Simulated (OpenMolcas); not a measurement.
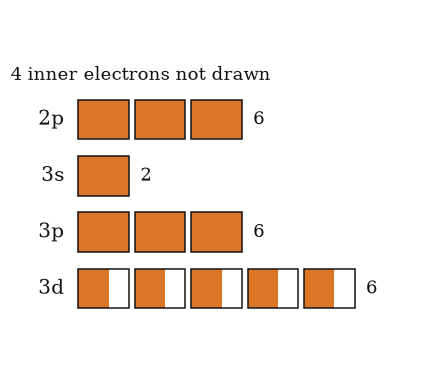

Fig. 1: The outer shells of the leading configuration of the lowest level: a box for each of the 2l + 1 orbitals, shaded by the share of the shell that is filled, with the electron count at the right.

# Multiconfigurational calculation: Co³⁺ complex (part 1 of 2)

- system: Co³⁺ with 6 ligands (S; octahedron, 2.5 Å), neutralised by 6 outer point charges of +1.5 e, whose field is part of the energies.
- method: state-averaged CASSCF, active space 6 electrons in the shell 3d, basis ANO-RCC-VDZP on the metal and ANO-RCC-VDZP on the ligands, DKH2 scalar Hamiltonian, spin-orbit coupling by RASSI with atomic mean-field integrals (OpenMolcas)

**Input file**
```
&GATEWAY
Coord
7

Co 0.0 0.0 0.0
S 2.500000 0.000000 0.000000
S 0.000000 2.500000 0.000000
S -2.500000 0.000000 0.000000
S 0.000000 -2.500000 0.000000
S 0.000000 0.000000 2.500000
S 0.000000 0.000000 -2.500000
Basis=Co.ANO-RCC-VDZP,S.ANO-RCC-VDZP
Group=XYZ
NoMove
AngMom=0.0 0.0 0.0
AMFI
RICD
XField
3 Angstrom 0
5.300000 0.000000 0.000000 1.500000
0.000000 5.300000 0.000000 1.500000
0.000000 0.000000 5.300000 1.500000
&SEWARD
&RASSCF
FileOrb=start.orb
Symmetry=1
Spin=5
nActEl=6 0 0
Inactive=30 33
Ras2=5 0
CIRoot=5 5 1
SDav=5
CIMx=300
Iter=150 100
PrWF=0.3
OrbListing=Nothing
MaxOrb=0
LevShft=1.0
>>> COPY $Project.JobIph JOB001
&RASSCF
FileOrb=start.orb
Symmetry=1
Spin=3
nActEl=6 0 0
Inactive=30 33
Ras2=5 0
CIRoot=45 45 1
SDav=45
CIMx=300
Iter=150 100
PrWF=0.3
OrbListing=Nothing
MaxOrb=0
LevShft=1.0
>>> COPY $Project.JobIph JOB002
&RASSCF
FileOrb=start.orb
Symmetry=1
Spin=1
nActEl=6 0 0
Inactive=30 33
Ras2=5 0
CIRoot=50 50 1
SDav=50
CIMx=300
Iter=150 100
PrWF=0.3
OrbListing=Nothing
MaxOrb=0
LevShft=1.0
>>> COPY $Project.JobIph JOB003
&RASSI
NrOfJobIphs=3 5 45 50
1 2 3 4 5
1 2 3 4 5 6 7 8 9 10 11 12 13 14 15 16 17 18 19 20 21 22 23 24 25 26 27
28 29 30 31 32 33 34 35 36 37 38 39 40 41 42 43 44 45
1 2 3 4 5 6 7 8 9 10 11 12 13 14 15 16 17 18 19 20 21 22 23 24 25 26 27
28 29 30 31 32 33 34 35 36 37 38 39 40 41 42 43 44 45 46 47 48 49 50
IphNames
JOB001
JOB002
JOB003
EJob
SpinOrbit
DIPRint=1.0
SOCoupling=1000.0
Subsets=2
Property=9
'ANGMOM' 1 'ANGMOM' 2 'ANGMOM' 3 'MLTPL  1' 1 'MLTPL  1' 2 'MLTPL  1' 3
'AMFI' 1 'AMFI' 2 'AMFI' 3
SOProperty=3
'ANGMOM' 1 'ANGMOM' 2 'ANGMOM' 3
```

The file start.orb holds starting orbitals from an earlier step. A driver script formed the levels outside the program, from RASSI's spin-orbit matrix and the active-space energies, averaged over the components of each term or state.

Hardware: 1 thread of Arm Neoverse V1, 24 GiB of memory available, shared host.

Command:
```bash
OMP_NUM_THREADS=1 MOLCAS_MEM=2457 MOLCAS_PROJECT=a pymolcas a.inp > a.log  # once for each step of the input, in one work folder
```

**Output (extracts)**
```
--- SEWARD ---
Basis set label: CO.ANO-RCC...5S4P2D1F.

      Electronic valence basis set:
      ------------------
      Associated Effective Charge  27.000000 au
      Associated Actual Charge     27.000000 au
      Nuclear Model: Point charge

      Shell  nPrim  nBasis  Cartesian Spherical Contaminant
         s      21       5        X
         p      15       4        X
         d      10       2                 X
         f       6       1                 X
                  Relativistic Douglas-Kroll-Hess integrals:
                    - DKH order of Hamiltonian: 2
                    - DKH order of Properties : 0
                  Atomic mean-field integrals
--- RASSCF ---
Wave function specifications:
      -----------------------------

      Number of closed shell electrons         126
      Number of electrons in active shells       6
      Max number of holes in RAS1 space          0
      Max nr of electrons in RAS3 space          0
      Number of inactive orbitals               63
      Number of active orbitals                  5
      Number of secondary orbitals              74
      Spin quantum number                      2.0
      State symmetry                             1
Orbital specifications:
      -----------------------

      Symmetry species                           1   2
                                                ag  au
      Frozen orbitals                            0   0
      Inactive orbitals                         30  33
      Active orbitals                            5   0
      RAS1 orbitals                              0   0
      RAS2 orbitals                              5   0
      RAS3 orbitals                              0   0
      Secondary orbitals                        34  40
      Deleted orbitals                           0   0
      Number of basis functions                 69  73
      Number of CSFs                             5
      Number of root(s) required                 5
      Iter CI   SX   CI       RASSCF       Energy    max ROT     max BLB   max BLB  Level Ln srch  Step   QN
          iter iter root      energy       change     param      element    value   shift minimum  type update
 Nr of preliminary CI iterations:   1
      Total energies have been shifted. Add                -3000.00 au
        1   1   10    0  -785.66986027    0.00E+00  -7.92E-02   35  41 1  4.30E-01*  1.70   0.00    SX    NO
        2   1   11    0  -786.77124998   -1.10E+00*  5.54E-02   30  64 1 -2.48E-01*  1.39   0.00    SX    NO
        3   1   11    0  -787.28697873   -5.16E-01*  4.11E-02   33  68 2 -1.64E-01*  1.31   0.00    SX    NO
        4   1   11    0  -787.49823019   -2.11E-01* -2.93E-02   33  68 2 -1.05E-01*  1.27   0.00    SX    NO
        5   1   11    0  -787.58181151   -8.36E-02* -3.19E-02   33  68 2 -6.93E-02*  1.25   2.50    LS   YES
        6   1   11    0  -787.62875759   -4.69E-02* -2.16E-02    8  42 1 -3.94E-02*  1.21   1.49    QN   YES
        7   1   10    0  -787.64760577   -1.88E-02* -1.80E-02   26  62 1  2.78E-02*  1.20   1.98    LS   YES
        8   1   10    0  -787.65359937   -5.99E-03*  1.02E-02   26  62 1  3.21E-02*  1.19   1.18    QN   YES
        9   1   10    0  -787.66141717   -7.82E-03*  1.23E-02   24  59 2  1.87E-02*  1.19   2.35    LS   YES
       10   1   10    0  -787.66522085   -3.80E-03*  3.80E-03   27  68 2  1.63E-02*  1.19   1.12    QN   YES
        ...
       22   1    6    0  -787.66800462   -1.14E-07*  2.99E-05    6  36 2  7.42E-05   1.20   1.01    QN   YES
       23   1    5    0  -787.66800466   -3.84E-08*  3.38E-05    6  36 2  3.34E-05   1.20   2.13    LS   YES
       24   1    5    0  -787.66800468   -1.45E-08*  4.51E-06    5  45 2  2.72E-05   1.20   0.98    QN   YES
       25   1    5    0  -787.66800468   -3.06E-09   8.16E-06    8  42 1 -1.15E-05   1.20   1.95    QN   YES
      Convergence after 25 iterations
       26   1    5    0  -787.66800468   -1.39E-09   8.16E-06    8  42 1 -5.99E-06   1.20   1.95    QN   YES
      Natural orbitals and occupation numbers for root  1
      sym 1:   2.000000   1.000000   1.000000   1.000000   1.000000
      Natural orbitals and occupation numbers for root  2
      sym 1:   1.000000   1.000000   1.000000   2.000000   1.000000
      Natural orbitals and occupation numbers for root  3
      sym 1:   1.000000   2.000000   1.000000   1.000000   1.000000
::    RASSCF root number  1 Total energy:  -3787.67544978
::    RASSCF root number  2 Total energy:  -3787.67544978
::    RASSCF root number  3 Total energy:  -3787.67544978
::    RASSCF root number  4 Total energy:  -3787.65683704
::    RASSCF root number  5 Total energy:  -3787.65683704
--- RASSCF ---
Wave function specifications:
      -----------------------------

      Number of closed shell electrons         126
      Number of electrons in active shells       6
      Max number of holes in RAS1 space          0
      Max nr of electrons in RAS3 space          0
      Number of inactive orbitals               63
      Number of active orbitals                  5
      Number of secondary orbitals              74
      Spin quantum number                      1.0
      State symmetry                             1
Orbital specifications:
      -----------------------

      Symmetry species                           1   2
                                                ag  au
      Frozen orbitals                            0   0
      Inactive orbitals                         30  33
      Active orbitals                            5   0
      RAS1 orbitals                              0   0
      RAS2 orbitals                              5   0
      RAS3 orbitals                              0   0
      Secondary orbitals                        34  40
      Deleted orbitals                           0   0
      Number of basis functions                 69  73
      Number of CSFs                            45
      Number of root(s) required                45
      Iter CI   SX   CI       RASSCF       Energy    max ROT     max BLB   max BLB  Level Ln srch  Step   QN
          iter iter root      energy       change     param      element    value   shift minimum  type update
 Nr of preliminary CI iterations:   1
      Total energies have been shifted. Add                -3000.00 au
        1   1    9    0  -787.51005629    0.00E+00   1.41E-02   34  40 1 -2.28E-02*  1.23   0.00    SX    NO
        2   1    8    0  -787.51256540   -2.51E-03* -1.27E-02   23  33 1  1.19E-02*  1.23   0.00    SX    NO
        3   1    8    0  -787.51398838   -1.42E-03*  9.52E-03   23  33 1  8.95E-03*  1.22   0.00    SX    NO
        4   1    8    0  -787.51488619   -8.98E-04*  7.81E-03   23  33 1  7.35E-03*  1.22   0.00    SX    NO
        5   1    8    0  -787.51547543   -5.89E-04*  1.11E-02   23  33 1  5.86E-03*  1.21   2.50    LS   YES
        6   1    8    0  -787.51610677   -6.31E-04*  1.56E-02   22  36 1 -4.85E-03*  1.21   2.50    LS   YES
        7   1    8    0  -787.51657057   -4.64E-04*  6.94E-03   22  36 1 -5.53E-03*  1.20   1.43    QN   YES
        8   1    8    0  -787.51668895   -1.18E-04*  2.43E-03   22  36 1 -3.88E-03*  1.20   1.25    QN   YES
        9   1    8    0  -787.51672914   -4.02E-05*  2.44E-03   22  36 1 -2.55E-03*  1.19   1.78    QN   YES
       10   1    8    0  -787.51675423   -2.51E-05*  6.64E-04   22  50 1 -8.12E-04*  1.20   1.24    QN   YES
       11   1    7    0  -787.51675859   -4.36E-06*  4.47E-04   22  42 1 -6.54E-04*  1.20   1.50    QN   YES
       12   1    7    0  -787.51676036   -1.78E-06* -3.07E-04   22  42 1 -4.73E-04*  1.20   1.48    QN   YES
       13   1    6    0  -787.51676104   -6.75E-07* -2.14E-04   22  42 1 -2.71E-04*  1.20   1.48    QN   YES
       14   1    6    0  -787.51676127   -2.34E-07*  1.13E-04   22  42 1 -1.33E-04*  1.20   1.41    QN   YES
       15   1    6    0  -787.51676134   -6.98E-08* -6.91E-05   22  42 1 -6.59E-05   1.20   1.55    QN   YES
       16   1    5    0  -787.51676137   -2.66E-08* -3.22E-05   19  36 1  2.67E-05   1.20   1.45    QN   YES
       17   1    5    0  -787.51676138   -7.97E-09  -2.28E-05   19  36 1  9.96E-06   1.20   1.40    QN   YES
      Convergence after 17 iterations
       18   1    5    0  -787.51676138   -2.02E-09  -2.28E-05   22  43 1  7.62E-06   1.20   1.40    QN   YES
      Natural orbitals and occupation numbers for root  1
      sym 1:   1.859904   1.859943   1.048590   1.105640   0.125921
      Natural orbitals and occupation numbers for root  2
      sym 1:   1.859954   1.048116   1.106016   1.859529   0.126385
      Natural orbitals and occupation numbers for root  3
      sym 1:   1.859954   1.859507   0.126412   1.106038   1.048089
::    RASSCF root number  1 Total energy:  -3787.58978178
::    RASSCF root number  2 Total energy:  -3787.58978178
::    RASSCF root number  3 Total energy:  -3787.58978178
::    RASSCF root number  4 Total energy:  -3787.58041354
::    RASSCF root number  5 Total energy:  -3787.58041354
::    RASSCF root number  6 Total energy:  -3787.58041354
::    RASSCF root number  7 Total energy:  -3787.57531872
::    RASSCF root number  8 Total energy:  -3787.57531872
::    RASSCF root number  9 Total energy:  -3787.57531872
::    RASSCF root number 10 Total energy:  -3787.56366649
::    RASSCF root number 11 Total energy:  -3787.56366649
::    RASSCF root number 12 Total energy:  -3787.56366649
::    RASSCF root number 13 Total energy:  -3787.56036995
::    RASSCF root number 14 Total energy:  -3787.56036995
::    RASSCF root number 15 Total energy:  -3787.55638794
::    RASSCF root number 16 Total energy:  -3787.55638794
::    RASSCF root number 17 Total energy:  -3787.55638794
::    RASSCF root number 18 Total energy:  -3787.54192163
::    RASSCF root number 19 Total energy:  -3787.54192163
::    RASSCF root number 20 Total energy:  -3787.54192163
::    RASSCF root number 21 Total energy:  -3787.54165497
::    RASSCF root number 22 Total energy:  -3787.54148132
::    RASSCF root number 23 Total energy:  -3787.54148132
::    RASSCF root number 24 Total energy:  -3787.54103732
::    RASSCF root number 25 Total energy:  -3787.54103732
::    RASSCF root number 26 Total energy:  -3787.54103732
::    RASSCF root number 27 Total energy:  -3787.52679110
::    RASSCF root number 28 Total energy:  -3787.51757193
::    RASSCF root number 29 Total energy:  -3787.51757193
::    RASSCF root number 30 Total energy:  -3787.51757193
--- RASSCF ---
Wave function specifications:
      -----------------------------

      Number of closed shell electrons         126
      Number of electrons in active shells       6
      Max number of holes in RAS1 space          0
      Max nr of electrons in RAS3 space          0
      Number of inactive orbitals               63
      Number of active orbitals                  5
      Number of secondary orbitals              74
      Spin quantum number                      0.0
      State symmetry                             1
Orbital specifications:
      -----------------------

      Symmetry species                           1   2
                                                ag  au
      Frozen orbitals                            0   0
      Inactive orbitals                         30  33
      Active orbitals                            5   0
      RAS1 orbitals                              0   0
      RAS2 orbitals                              5   0
      RAS3 orbitals                              0   0
      Secondary orbitals                        34  40
      Deleted orbitals                           0   0
      Number of basis functions                 69  73
      Number of CSFs                            50
      Number of root(s) required                50
      Iter CI   SX   CI       RASSCF       Energy    max ROT     max BLB   max BLB  Level Ln srch  Step   QN
          iter iter root      energy       change     param      element    value   shift minimum  type update
 Nr of preliminary CI iterations:   1
      Total energies have been shifted. Add                -3000.00 au
        1   1    8    0  -787.44494334    0.00E+00  -7.71E-03   32  38 1 -1.06E-02*  1.19   0.00    SX    NO
        2   1    8    0  -787.44573892   -7.96E-04* -6.23E-03   32  38 1 -6.03E-03*  1.19   0.00    SX    NO
        3   1    8    0  -787.44621084   -4.72E-04* -4.97E-03   32  38 1 -4.62E-03*  1.18   0.00    SX    NO
        4   1    8    0  -787.44651686   -3.06E-04* -4.17E-03   26  32 1 -3.70E-03*  1.18   0.00    SX    NO
        5   1    8    0  -787.44672315   -2.06E-04* -6.08E-03   26  32 1 -3.08E-03*  1.18   2.50    LS   YES
        6   1    8    0  -787.44695311   -2.30E-04* -8.74E-03   22  36 1 -3.09E-03*  1.17   2.50    LS   YES
        7   1    8    0  -787.44713583   -1.83E-04* -5.25E-03   22  36 1 -3.27E-03*  1.17   1.53    QN   YES
        8   1    8    0  -787.44718758   -5.18E-05*  2.23E-03   22  36 1 -2.28E-03*  1.16   1.29    QN   YES
        9   1    8    0  -787.44720633   -1.88E-05* -1.74E-03   22  36 1 -1.46E-03*  1.16   1.87    QN   YES
       10   1    7    0  -787.44722050   -1.42E-05* -1.12E-03   22  42 1 -5.43E-04*  1.16   1.27    QN   YES
       11   1    7    0  -787.44722378   -3.28E-06* -9.81E-04   22  42 1 -5.14E-04*  1.16   1.52    QN   YES
       12   1    7    0  -787.44722536   -1.58E-06*  5.37E-04   22  42 1 -3.54E-04*  1.17   1.54    QN   YES
       13   1    7    0  -787.44722611   -7.52E-07*  3.35E-04   22  42 1 -1.48E-04*  1.17   1.52    QN   YES
       14   1    6    0  -787.44722641   -2.95E-07*  1.92E-04   22  50 1  1.25E-04*  1.17   1.43    QN   YES
       15   1    6    0  -787.44722650   -9.62E-08*  8.72E-05   22  50 1  7.90E-05   1.17   1.52    QN   YES
       16   1    5    0  -787.44722654   -3.95E-08*  5.93E-05   22  42 1  3.69E-05   1.17   1.48    QN   YES
       17   1    5    0  -787.44722656   -1.43E-08*  4.14E-05   22  42 1  3.29E-05   1.17   1.48    QN   YES
       18   1    5    0  -787.44722656   -4.90E-09   2.26E-05   22  42 1  2.50E-05   1.17   1.50    QN   YES
      Convergence after 18 iterations
       19   1    5    0  -787.44722657   -2.01E-09   2.26E-05   22  42 1  1.66E-05   1.17   1.50    QN   YES
      Natural orbitals and occupation numbers for root  1
      sym 1:   1.923530   1.923530   0.114705   1.923530   0.114705
      Natural orbitals and occupation numbers for root  2
      sym 1:   1.958770   1.958613   0.076877   1.003914   1.001826
      Natural orbitals and occupation numbers for root  3
      sym 1:   1.006807   1.958778   0.999048   1.955732   0.079635
::    RASSCF root number  1 Total energy:  -3787.55032935
::    RASSCF root number  2 Total energy:  -3787.54245095
::    RASSCF root number  3 Total energy:  -3787.54245095
::    RASSCF root number  4 Total energy:  -3787.54245095
::    RASSCF root number  5 Total energy:  -3787.53019230
::    RASSCF root number  6 Total energy:  -3787.53019230
::    RASSCF root number  7 Total energy:  -3787.53019230
::    RASSCF root number  8 Total energy:  -3787.52293259
::    RASSCF root number  9 Total energy:  -3787.52293259
::    RASSCF root number 10 Total energy:  -3787.51681314
::    RASSCF root number 11 Total energy:  -3787.51381231
::    RASSCF root number 12 Total energy:  -3787.51381231
::    RASSCF root number 13 Total energy:  -3787.51381231
::    RASSCF root number 14 Total energy:  -3787.51144005
::    RASSCF root number 15 Total energy:  -3787.51040571
::    RASSCF root number 16 Total energy:  -3787.51040571
::    RASSCF root number 17 Total energy:  -3787.51040571
::    RASSCF root number 18 Total energy:  -3787.49838085
::    RASSCF root number 19 Total energy:  -3787.49838085
::    RASSCF root number 20 Total energy:  -3787.48981382
::    RASSCF root number 21 Total energy:  -3787.48981382
::    RASSCF root number 22 Total energy:  -3787.48981382
::    RASSCF root number 23 Total energy:  -3787.48467546
::    RASSCF root number 24 Total energy:  -3787.48467546
::    RASSCF root number 25 Total energy:  -3787.48467546
::    RASSCF root number 26 Total energy:  -3787.47815564
::    RASSCF root number 27 Total energy:  -3787.45657009
::    RASSCF root number 28 Total energy:  -3787.45657009
::    RASSCF root number 29 Total energy:  -3787.45250770
::    RASSCF root number 30 Total energy:  -3787.44647978
```

(Continued in part 2.) Outcome of the run: converged.

Timing: the OpenMolcas run behind this (7 atoms in its input) took 63 s (wall time) on one thread of Arm Neoverse V1. The machine was shared, so the time is rough.
